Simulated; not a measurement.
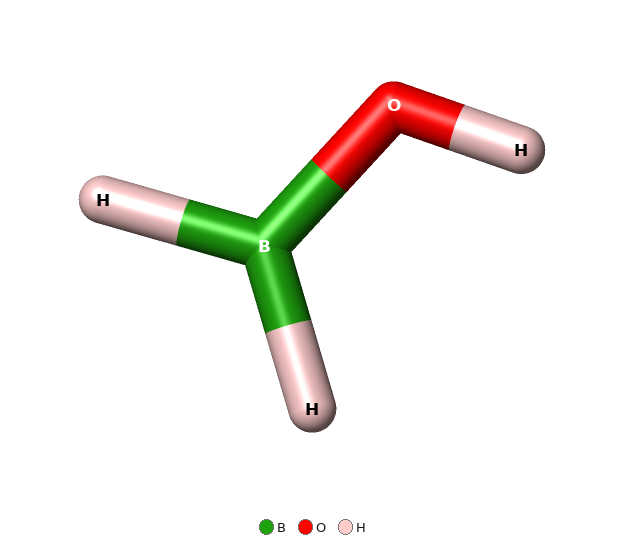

Stick drawing of a structure. Every bond is drawn as one stick, whatever its order.

Computed geometry: PBE0-D4/def2-TZVP optimisation.

Give the formula.

BH3O, 5 atoms: 1 boron, 3 hydrogen and 1 oxygen.

How many sets of symmetry-equivalent atoms are there?

5: 1 B, 1 O, 1 H, 1 H, 1 H.

How many bonds of each kind are drawn?

2 B–H, 1 B–O, 1 O–H. Sticks follow a distance rule.

Which point group does it belong to?

Cs.

The parts below concern this one geometry. Atoms keep their numbers from picture to picture.

Charges

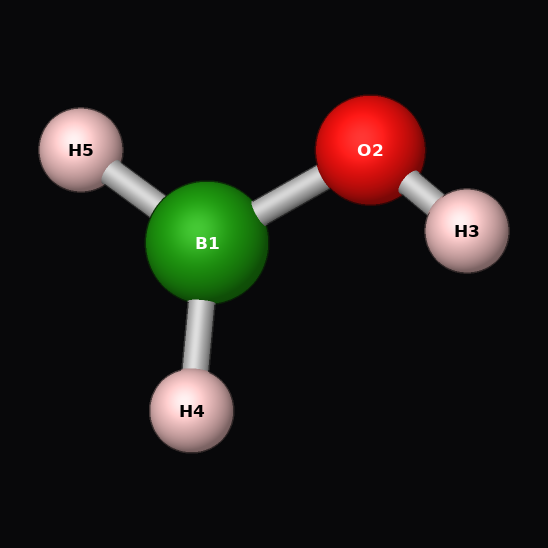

The questions are on Mulliken charges. Properties computed with RKS PBE0-D4/def2-TZVP.

Which atom carries the highest charge (most positive or least negative)?

H3 (0.33 e).

And the lowest?

O2 (−0.38 e).

Give the Mulliken charges atom by atom.

```
atom  value (e)
  B1       0.06
  O2      −0.38
  H3       0.33
  H4      −0.01
  H5       0.00
```

Thermal motion

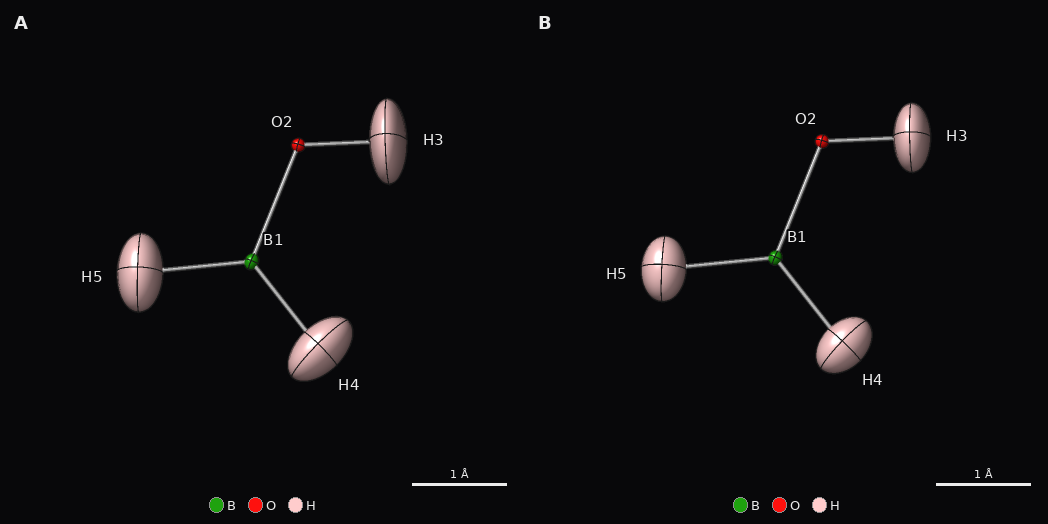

Displacement ellipsoids at the 50 % level, scaled by 2, from the internal vibrations of the free molecule (harmonic, no overall translation or rotation; no half-axis is drawn under 0.075 Å). Vibrations computed with RKS PBE0-D4/def2-TZVP. One panel is for 100 K, the other for 900 K.

Which panel is for 900 K?

A.

How much does the mean-square displacement of H3 grow, and why?

U_eq goes from 0.0112 to 0.0176 Å², a factor of 1.6. The lowest modes (from 783 cm⁻¹) begin to be excited.

Dipole moment

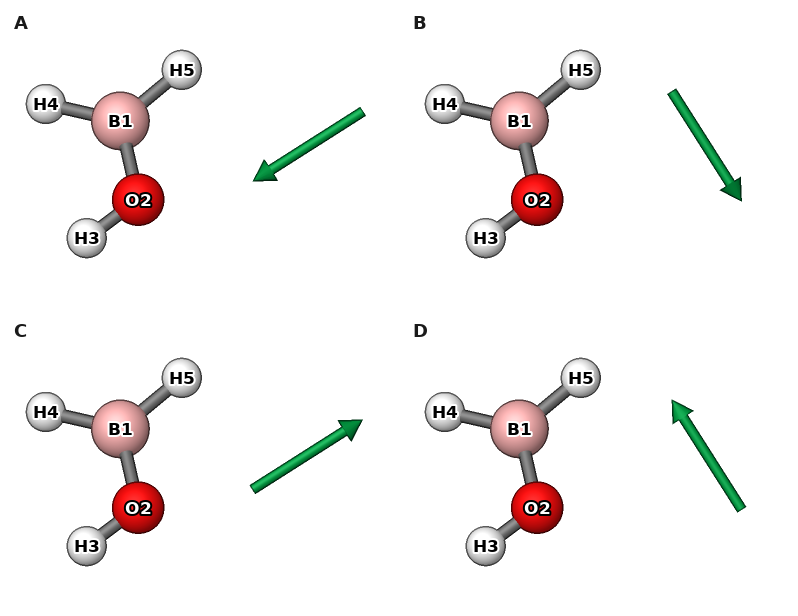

The same molecule four times, each with an arrow. Properties computed with RKS PBE0-D4/def2-TZVP.

Which arrow points along the dipole moment, from the negative to the positive end?

A. The dipole moment is 1.61 D; it points from the side of H5 to the side of H3 (the outermost atoms at the two ends).

Mulliken values depend strongly on the basis set and can even reverse the polarity of a bond.

Wall times with 5 atoms in the input: PBE0-D4/def2-TZVP relaxation, 2 s; PBE0-D4/def2-TZVP vibrational analysis, 7 s. They ran on 4 threads (processor not recorded). Each time covers all that its run computed. The program was a development build.
